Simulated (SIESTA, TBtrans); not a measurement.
# 2 layers of HfN(001) between W(100) leads (relaxed at zero bias, lead layers held): electron transport, first of a series, part 2 of 4

How does the conductance change along a series of junctions, the first being 2 layers of HfN(001) between W(100) leads (relaxed at zero bias, lead layers held)? The current runs along the third cell vector; the first and last atoms are layers of the leads.

SIESTA 5.4.2 and TBtrans 5.4.2; PBE, numerical atomic orbitals (DZP), PseudoDojo norm-conserving files converted to PSML; Green functions with half-infinite leads (the session's first sound run).

So far. Step 2 (Relaxing the channel): The path lists 3 of the run's 4 geometries; the energy of the last one is missing from the table. From the first geometry to the last the energy changes by -0.641 eV. Step 3 (Bulk run of the lead): SIESTA lists orbital radii in bohr. The longest on the lead's atoms, 6.68 bohr, is 3.54 Å, so two such orbitals overlap up to 7.07 Å; the nearest atoms of layers two apart are 8.26 Å apart.

## Step 4: The junction at zero bias, 16 atoms, case layers 2

This step: PBE, numerical atomic orbitals (DZP), PseudoDojo norm-conserving files converted to PSML; periodic run of the junction (SIESTA 5.4.2).

System of this step: 2 layers of HfN(001) between W(100) leads as built, then relaxed. The cell holds 16 atoms: 12 W, 2 N and 2 Hf. Cell: a = 3.180 Å, b = 3.180 Å, c = 24.060 Å, α = 90.0°, β = 90.0°, γ = 90.0°. Regions: left electrode layer, 4 atoms (4 W); scattering region, 8 atoms (4 W, 2 N and 2 Hf); right electrode layer, 4 atoms (4 W). The structure's axis is c.

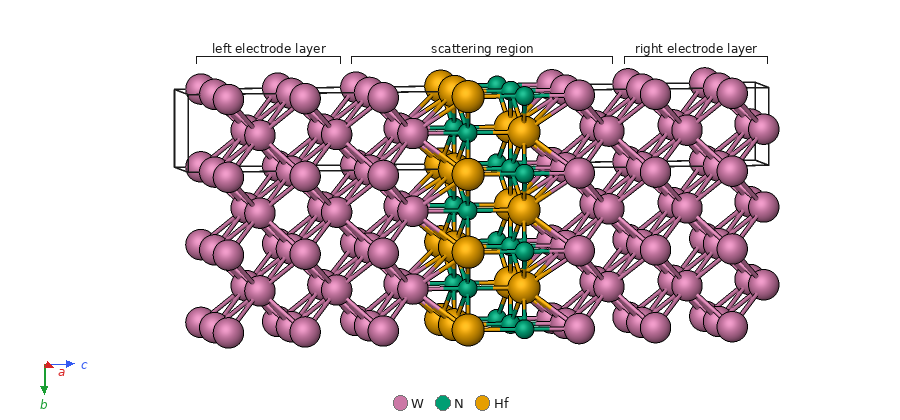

The cell of this step (tungsten pink, nitrogen teal, hafnium orange). 2×3×1 cells are drawn. Some periodic images of atoms are drawn too.

The junction runs as a periodic cell, and its Hamiltonian is saved for the transmission.

DEV.fdf reads:

```
SystemLabel DEV
NumberOfAtoms 16
NumberOfSpecies 3
%block ChemicalSpeciesLabel
  1 74 W
  2 7 N
  3 72 Hf
%endblock ChemicalSpeciesLabel
LatticeConstant 1.0 Ang
%block LatticeVectors
  3.180000 0.000000 0.000000
  0.000000 3.180000 0.000000
  0.000000 0.000000 24.060000
%endblock LatticeVectors
AtomicCoordinatesFormat Ang
%block AtomicCoordinatesAndAtomicSpecies
  0.000000 0.000000 0.795000 1
  1.590000 1.590000 2.385000 1
  0.000000 0.000000 3.975000 1
  1.590000 1.590000 5.565000 1
  0.000000 0.000000 7.212594 1
  1.590000 1.590000 8.725092 1
  1.590000 1.590000 10.994811 2
  0.000000 0.000000 10.731365 3
  0.000000 0.000000 13.065169 2
  1.590000 1.590000 13.328653 3
  0.000000 0.000000 15.334888 1
  1.590000 1.590000 16.847423 1
  0.000000 0.000000 18.495000 1
  1.590000 1.590000 20.085000 1
  0.000000 0.000000 21.675000 1
  1.590000 1.590000 23.265000 1
%endblock AtomicCoordinatesAndAtomicSpecies
XC.Functional GGA
XC.Authors PBE
PAO.BasisSize DZP
PAO.EnergyShift 0.01 Ry
PAO.SplitNorm 0.15
Mesh.Cutoff 300 Ry
ElectronicTemperature 300 K
Spin non-polarized
MaxSCFIterations 200
SCF.MustConverge true
SCF.DM.Tolerance 0.0001
SCF.H.Tolerance 0.001 eV
SCF.Mixer.Method Pulay
SCF.Mixer.Weight 0.05
SCF.Mixer.History 10
WriteMullikenPop 1
%block kgrid.MonkhorstPack
  8 0 0 0.0
  0 8 0 0.0
  0 0 2 0.0
%endblock kgrid.MonkhorstPack
%block TS.Elecs
  Left
  Right
%endblock TS.Elecs
%block TS.Elec.Left
  HS ELEC.TSHS
  DM-init bulk
  chemical-potential Left
  semi-inf-direction -A3
  electrode-position 1
  bulk true
  Eta 0.0001 eV
  Out-of-core true
  tbt.Out-of-core false
%endblock TS.Elec.Left
%block TS.Elec.Right
  HS ELEC.TSHS
  DM-init bulk
  chemical-potential Right
  semi-inf-direction +A3
  electrode-position end -1
  bulk true
  Eta 0.0001 eV
  Out-of-core true
  tbt.Out-of-core false
%endblock TS.Elec.Right
%block TS.ChemPots
  Left
  Right
%endblock TS.ChemPots
%block TS.ChemPot.Left
  mu V/2
  contour.eq
    begin
      C-Left
      T-Left
    end
%endblock TS.ChemPot.Left
%block TS.Contour.C-Left
  part circle
  from -100.0 eV + V/2 to -10 kT + V/2
  points 40
  method g-legendre
%endblock TS.Contour.C-Left
%block TS.Contour.T-Left
  part tail
  from prev to inf
  points 10
  method g-fermi
%endblock TS.Contour.T-Left
%block TS.ChemPot.Right
  mu -V/2
  contour.eq
    begin
      C-Right
      T-Right
    end
%endblock TS.ChemPot.Right
%block TS.Contour.C-Right
  part circle
  from -100.0 eV - V/2 to -10 kT - V/2
  points 40
  method g-legendre
%endblock TS.Contour.C-Right
%block TS.Contour.T-Right
  part tail
  from prev to inf
  points 10
  method g-fermi
%endblock TS.Contour.T-Right
TS.Elecs.Neglect.Principal true
TS.Contours.Eq.Pole 2.5 eV
%block TS.Contours.nEq
  neq
%endblock TS.Contours.nEq
%block TS.Contour.nEq.neq
  part line
  from -|V|/2 - 5 kT to |V|/2 + 5 kT
  delta 0.02 eV
  method mid-rule
%endblock TS.Contour.nEq.neq
Diag.ParallelOverK true
SaveElectrostaticPotential true
DM.UseSaveDM true
SolutionMethod diagon
TS.HS.Save true
```

Started as:

```
$ OMP_NUM_THREADS=1 mpirun -n 4 siesta DEV.fdf > s0.scf0.out
```

Output:

```text
[set-up: chosen lines alone; mixer, timer, moment and ruler lines and repeats of a warning are left out throughout]
                           *  WELCOME TO SIESTA  *
reinit: Reading from file DEV.fdf
reinit: System Label: DEV
Semicore shell(s) with  8 electrons included in the valence for W
Semicore shell(s) with  8 electrons included in the valence for Hf
# WARNING: This information might be incomplete!
siesta: System type = bulk
initatomlists: Number of atoms, orbitals, and projectors:     16   292   464
redata: Spin configuration                          = none
redata: Mesh Cutoff                                 =   300.0000 Ry
redata: Max. number of SCF Iter                     =      200
Total number of electrons:   202.000000
siesta: k-grid: Number of k-points = 77
Attempting to read DM from file... Failed...
InitMesh: MESH = 36 x 36 x 256 = 331776
InitMesh: Mesh cutoff (required, used) =   300.000   312.889 Ry
[...]
iscf     Eharris(eV)        E_KS(eV)     FreeEng(eV)     dDmax    Ef(eV) dHmax(eV)
   scf:    1   -28272.109173   -28364.395761   -28364.409694  1.401836 -2.346927 38.632192
   scf:    2   -28075.479874   -28303.171137   -28303.196146  0.338661 -2.499797 58.979307
   scf:    3   -28355.771291   -28384.466191   -28384.474080  0.270824 -2.480652 16.580710
   scf:    4   -28393.822263   -28389.838512   -28389.844017  0.051485 -2.570349  7.494929
   scf:    5   -28396.886568   -28394.512793   -28394.519565  0.101014 -2.793968  7.531448
   scf:    6   -28396.041969   -28396.477663   -28396.486468  0.104394 -2.948008  6.465432
   scf:    7   -28397.268870   -28397.179007   -28397.187459  0.036023 -3.005927  2.483124
   scf:    8   -28383.420951   -28392.642799   -28392.660121  0.084507 -3.172524 15.146910
   scf:    9   -28398.087839   -28395.726720   -28395.739660  0.015102 -3.163477  9.481675
   scf:   10   -28361.574130   -28382.058399   -28382.075516  0.080591 -3.255640 26.054216
   scf:   11   -28367.908879   -28393.132809   -28393.144614  0.109723 -3.205167 14.884057
   scf:   12   -28394.143449   -28393.646392   -28393.658145  0.004692 -3.207849 13.926114
   scf:   13   -28398.342406   -28396.387248   -28396.398072  0.030192 -3.208747  7.636437
   scf:   14   -28397.922171   -28397.665756   -28397.674857  0.022642 -3.197302  1.200533
   scf:   15   -28397.700798   -28397.690187   -28397.698879  0.008402 -3.203746  0.366486
   scf:   16   -28397.657968   -28397.684628   -28397.693288  0.005018 -3.206938  0.686737
   scf:   17   -28397.673223   -28397.688905   -28397.697415  0.002492 -3.206886  0.446275
   scf:   18   -28397.668022   -28397.687344   -28397.696007  0.002987 -3.206478  0.548519
   scf:   19   -28397.693073   -28397.693337   -28397.701928  0.001422 -3.206762  0.061958
   scf:   20   -28397.691936   -28397.692927   -28397.701538  0.000485 -3.207142  0.182804
   scf:   21   -28397.691615   -28397.693206   -28397.701835  0.001322 -3.206506  0.139829
   scf:   22   -28397.693249   -28397.693228   -28397.701851  0.000136 -3.206622  0.134188
   scf:   23   -28397.693593   -28397.693589   -28397.702202  0.000524 -3.206897  0.004067
   scf:   24   -28397.693589   -28397.693590   -28397.702202  0.000069 -3.206887  0.007989
   scf:   25   -28397.693601   -28397.693596   -28397.702203  0.000101 -3.206971  0.000885
   scf:   26   -28397.693600   -28397.693598   -28397.702204  0.000079 -3.207044  0.000680
SCF Convergence by DM+H criterion
max |DM_out - DM_in|         :     0.0000785623
max |H_out - H_in|      (eV) :     0.0006797491
SCF cycle converged after 26 iterations
[...]
siesta: E_KS(eV) =           -28397.6936
[...]
Max    0.253740    constrained
[...]
siesta: Final energy (eV):
siesta:  Band Struct. =   -6154.495306
siesta:       Kinetic =    7779.456493
siesta:       Hartree =    3944.681499
siesta:         Edftu =       0.000000
siesta:       Eso     =       0.000000
siesta:    Ext. field =       0.000000
siesta:         Exch. =   -5917.024385
siesta:         Corr. =    -431.838981
siesta:     Bulk bias =       0.000000
siesta:   Exch.-corr. =   -6348.863366
siesta:  Ion-electron =  -17421.590076
siesta:       Ion-ion =  -16351.378148
siesta:       Ekinion =       0.000000
siesta: D3 dispersion =       0.000000
siesta:         Total =  -28397.693598
siesta:         Fermi =      -3.207044
siesta: Atomic forces (eV/Ang):
siesta:      1    0.000000   -0.000000   -0.181283
siesta:      2    0.000000    0.000000    0.108379
siesta:      3   -0.000000   -0.000000    0.253740
siesta:      4    0.000000   -0.000000    0.223432
siesta:      5    0.000000    0.000000    0.133175
siesta:      6    0.000000    0.000000    0.063899
siesta:      7   -0.000000    0.000000   -0.010336
siesta:      8   -0.000000   -0.000000   -0.225215
siesta:      9    0.000000    0.000000    0.010574
siesta:     10    0.000000    0.000000    0.224861
siesta:     11   -0.000000    0.000000   -0.063465
siesta:     12    0.000000    0.000000   -0.133550
siesta:     13   -0.000000   -0.000000   -0.223410
siesta:     14   -0.000000    0.000000   -0.253673
siesta:     15   -0.000000   -0.000000   -0.108405
siesta:     16   -0.000000    0.000000    0.181256
siesta: ----------------------------------------
siesta:    Tot   -0.000000   -0.000000   -0.000022
[...]
WARNING: BASIS_ENTHALPY and BASIS_HARRIS_ENTHALPY files are deprecated. They will be removed in future releases.
[...]
Mulliken Atomic Populations:
Atom #   charge [q] valence [e]  Species
     1    -0.003183   14.003183  W
     2    -0.001336   14.001336  W
     3    -0.014928   14.014928  W
     4     0.003512   13.996488  W
     5     0.035583   13.964417  W
     6     0.236794   13.763206  W
     7    -0.784689    5.784689  N
     8     0.528252   11.471748  Hf
     9    -0.784691    5.784691  N
    10     0.528229   11.471771  Hf
    11     0.236798   13.763202  W
    12     0.035589   13.964411  W
    13     0.003509   13.996491  W
    14    -0.014924   14.014924  W
    15    -0.001334   14.001334  W
    16    -0.003182   14.003182  W
--------------------
 Total     0.000000
[...]
Job completed
Job completed
```

Wall time 90 s (4 MPI ranks of Arm Neoverse V1, shared host); peak memory 1.1 GiB.

Numbers from this step:

```
free energy  : -28397.7022 eV
Fermi energy : -3.207 eV
orbitals     : 292
lead step    : 0.09697 eV
```

The potential energy less E_F, planar mean oscillates, so the rows of the table below give means over windows of 1.6 Å about each position, cut where the curve ends. Its maxima inside the range that stand out by 2 % of the span (Å: eV): 1.6: -9.20, 3.2: -9.15, 4.8: -9.09, 6.4: -7.98, 8.0: -10.2, 9.7: -3.93, 12.0: -0.551, 14.4: -3.93, 16.1: -10.2, 17.7: -7.98, 19.3: -9.09, 20.9: -9.15, 22.5: -9.20. Its minima: 0.8: -31.6, 2.3: -31.7, 3.9: -31.7, 5.5: -31.5, 7.2: -31.5, 8.7: -30.9, 10.8: -27.0, 13.3: -26.9, 15.3: -30.9, 16.8: -31.5, 18.5: -31.5, 20.1: -31.7, 21.7: -31.7, 23.3: -31.6.

Electrostatic, planar mean. The potential energy less E_F, planar mean by z; means over each step:

```tsv
z (Å)	potential energy less E_F, planar mean (eV)
0.80	-19.3
2.40	-19.3
4.00	-19.2
5.60	-18.9
7.20	-19.0
8.80	-17.9
10.40	-15.8
12.00	-5.66
13.60	-16.3
15.20	-17.7
16.80	-19.1
18.40	-18.9
20.00	-19.2
21.60	-19.3
23.20	-19.5
```

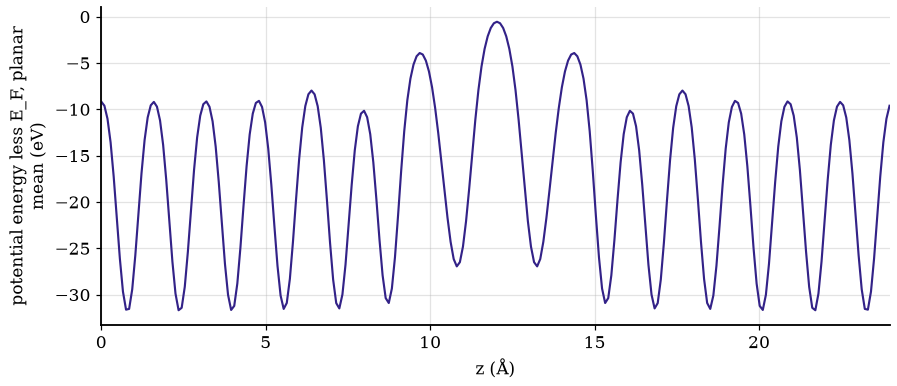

Potential energy less E_F, planar mean against z.

This run is periodic; the leads' self-energies come in only at the next step. Counted from each run's Fermi level, the end layer's on-site energies lie 0.097 eV from those of the bulk electrode, a step that scatters a little.

## Step 5: T(E) at 0 V, 16 atoms, case layers 2

This step: PBE, numerical atomic orbitals (DZP), PseudoDojo norm-conserving files converted to PSML; Hamiltonian of the periodic cell between leads' self-energies (TBtrans 5.4.2).

T(E) comes from the Green function of the saved Hamiltonian with both leads attached, energy by energy.

TBT.fdf reads:

```
TS.Voltage 0 eV
TBT.HS DEV.TSHS
%block TBT.k
  16 0 0 0.0
  0 16 0 0.0
  0 0 1 0.0
%endblock TBT.k
%block TBT.Contour.line
  from -1.02 eV to 1.02 eV
  delta 0.04 eV
  method mid-rule
%endblock TBT.Contour.line
TBT.T.Bulk true
TBT.DOS.Gf true
TBT.T.Eig 0
TBT.Elecs.Eta 0.0001 eV
%include DEV.fdf
```

Started as:

```
$ OMP_NUM_THREADS=1 mpirun -n 4 tbtrans TBT.fdf > s0.tbt0.out
```

Output:

```text
[set-up: chosen lines alone; mixer, timer, moment and ruler lines and repeats of a warning are left out throughout]
                           *  WELCOME TO TBtrans  *
reinit: Reading from file TBT.fdf
reinit: System Label: DEV
tbt: Number of transport k-points = 130
tbt: Electronic temperature (reference)             =  300.0000 K
tbt: No applied bias
tbt:           >> Electrodes <<
tbt: >> Left
tbt:   Chemical shift                               =    0.000000 eV
tbt:   Electronic temperature                       =  300.000000 K
tbt:   Electrode self-energy imaginary Eta          =  0.1000E-03 eV
tbt: >> Right
tbt:   Chemical shift                               =    0.000000 eV
tbt:   Electronic temperature                       =  300.000000 K
tbt:   Electrode self-energy imaginary Eta          =  0.1000E-03 eV
ts:              >> TBtrans contour <<
 Left principal cell is perfect!
 Right principal cell is perfect!
Region (8): [A]-device
  [ 5 -- 12 ]
  [ 1 -- 4 ]
  [ 13 -- 16 ]
  [ 8 -- 12 ]
Region (2): [TRI] device region
tbt: [memory] sum of electrode and sparse: 10.186 MB
tbt: Estimated file size of DEV.TBT.nc: 7.469 MB
[...]
Currents (ensure entire Fermi function window):
Left -> Right, V [V] / I [A]:  0.00000     V /  0.00000     A
Left -> Right, V [V] / P [W]:  0.00000     V /  0.00000     W
```

Elapsed: 84 s, on 4 MPI ranks; peak memory 0.2 GiB.

This step gave:

- transmission at the Fermi level: 0.1211
- open channels of the lead: 1.351
- conductance: 0.1188 G₀
- conductance per area: 9.10e13 S/m²

One spin. The transmission by energy, zero at the Fermi level:

```tsv
energy (eV)	transmission
-1.000	0.321
-0.880	0.222
-0.760	0.175
-0.640	0.188
-0.560	0.199
-0.520	0.167
-0.480	0.176
-0.400	0.143
-0.280	0.150
-0.160	0.121
-0.040	0.116
0.000	0.121
0.040	0.118
0.160	0.122
0.280	0.104
0.400	0.103
0.520	0.141
0.560	0.165
0.640	0.137
0.680	0.166
0.760	0.158
0.880	0.173
1.000	0.192
```

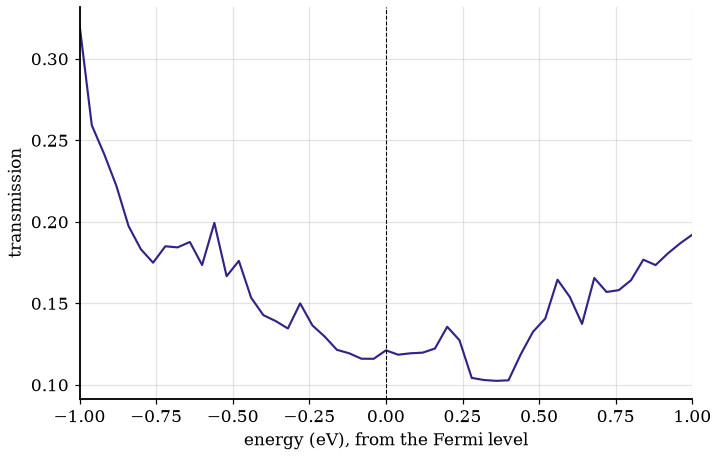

Transmission against energy.

At the mean Fermi level; k in fractions of b1, b2. Transmission by k, the first 40 of 130 rows:

```tsv
k1	k2	weight	t
-0.4375	0	0.007812	0.08496
-0.375	0	0.007812	0.002838
-0.3125	0	0.007812	0.04499
-0.25	0	0.007812	0.06874
-0.1875	0	0.007812	0.1468
-0.125	0	0.007812	0.5156
-0.0625	0	0.007812	1.363
0	0	0.003906	1.494
0.5	0	0.003906	0.09332
-0.4375	0.0625	0.007812	0.1012
-0.375	0.0625	0.007812	0.02701
-0.3125	0.0625	0.007812	0.01675
-0.25	0.0625	0.007812	0.04273
-0.1875	0.0625	0.007812	0.09142
-0.125	0.0625	0.007812	0.3403
-0.0625	0.0625	0.007812	1.279
0	0.0625	0.007812	1.363
0.0625	0.0625	0.007812	1.279
0.125	0.0625	0.007812	0.3403
0.1875	0.0625	0.007812	0.09142
0.25	0.0625	0.007812	0.04273
0.3125	0.0625	0.007812	0.01675
0.375	0.0625	0.007812	0.02701
0.4375	0.0625	0.007812	0.1012
0.5	0.0625	0.007812	0.1202
-0.4375	0.125	0.007812	0.005507
-0.375	0.125	0.007812	0.00113
-0.3125	0.125	0.007812	0.008521
-0.25	0.125	0.007812	0.01352
-0.1875	0.125	0.007812	0.02271
-0.125	0.125	0.007812	0.07345
-0.0625	0.125	0.007812	0.3403
0	0.125	0.007812	0.5156
0.0625	0.125	0.007812	0.3403
0.125	0.125	0.007812	0.07345
0.1875	0.125	0.007812	0.02271
0.25	0.125	0.007812	0.01352
0.3125	0.125	0.007812	0.008521
0.375	0.125	0.007812	0.00113
0.4375	0.125	0.007812	0.005507
```

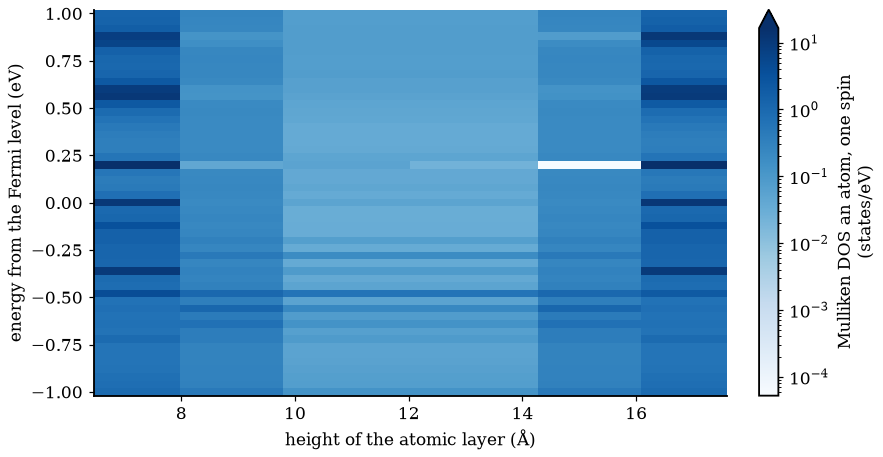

Mulliken DOS an atom, one spin over height of the atomic layer and energy from the Fermi level.

One spin. Table of open channels of the lead by energy, zero at the Fermi level:

```tsv
energy (eV)	open channels of the lead
-1.000	1.35
-0.800	1.26
-0.600	1.24
-0.400	1.13
-0.200	1.18
0.000	1.35
0.200	1.52
0.400	1.76
0.600	2.04
0.800	2.11
1.000	2.48
```

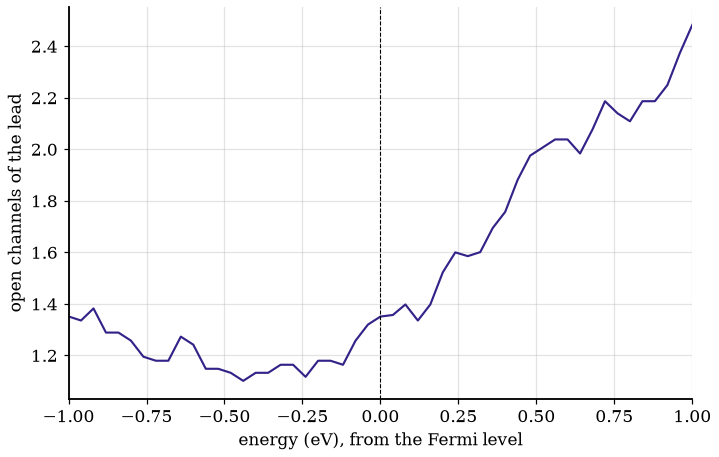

Open channels of the lead against energy.

The conductance is 0.119 G0. The layers next to the electrodes carry up to 10 times the density of states of their neighbours, as a mean over the energy window, which a clean join to the bulk electrodes would not give, so these densities of states aren't the junction's own. In two junctions of this kind that were run again with their own Hamiltonian in the electrode layers, the excess vanished and the conductance moved by 4 and 5 % (one of them with a smaller broadening too); single k-points can move more. By hand: With G0 = 2e²/h = 77.48 µS, G = 0.119 × 77.48 µS = 9.21 µS, a resistance of 109 kΩ a cell. Per area that is a resistance of 0.0110 Ω µm², or 10.0 fΩ m² once the contact resistance of the lead's 1.338 channels (thermal mean) is taken off.

(Part 2 of 4 ends here.)

[Logs are printed without paths, hosts, clocks, repeated set-up lines and the standing remarks that a program may print on its own settings, such as how far it seeks lower states.]

[Hosts, paths, dates, database ids (printed as entryN), source tags and the programs' standing remarks are cut or masked in the printed files.]

[The hand estimate by Mott's formula is printed only where it lies within 25 % of the full integral.]
